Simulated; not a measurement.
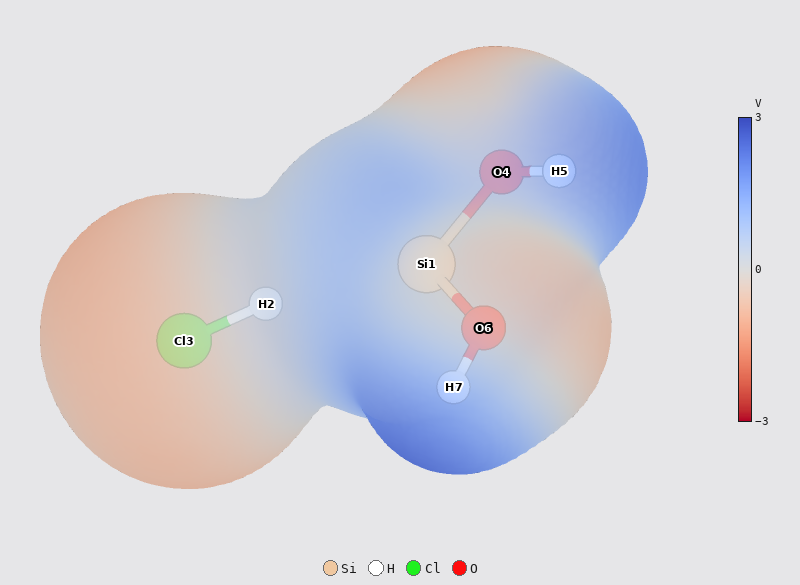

Figure. H$_{2}$O$_{2}$Si···HCl. The molecular electrostatic potential painted on the density surface at 0.001 e/bohr³, seen at a tilt; red is negative and blue positive.

The calculation used an electronic-structure code, RKS B3LYP-D4/def2-SVP.

```yaml
atoms:
  - { symbol: Si, position_ang: [-0.4292, 0.1322, -0.0596] }
  - { symbol: H, position_ang: [1.8220, 0.0824, 1.1627] }
  - { symbol: Cl, position_ang: [2.9277, -0.2370, 1.7780] }
  - { symbol: O, position_ang: [-1.3239, 1.3795, -0.6860] }
  - { symbol: H, position_ang: [-2.1590, 1.1655, -1.1316] }
  - { symbol: O, position_ang: [-1.3997, -1.1709, -0.4710] }
  - { symbol: H, position_ang: [-1.0884, -2.0482, -0.2099] }
```

Where is the surface potential most negative and most positive?

The most negative region (about −1.1 V) lies over O4, the most positive (about +2.3 V) over H7. O4 is a likely acceptor of a hydrogen bond.

Time and hardware: the B3LYP-D4/def2-SVP relaxation behind this (7 atoms in its input) took 84 s of wall time on one thread of Arm Neoverse V1, with a peak memory of 0.17 GiB. The host was shared with other jobs. The program was a development build.
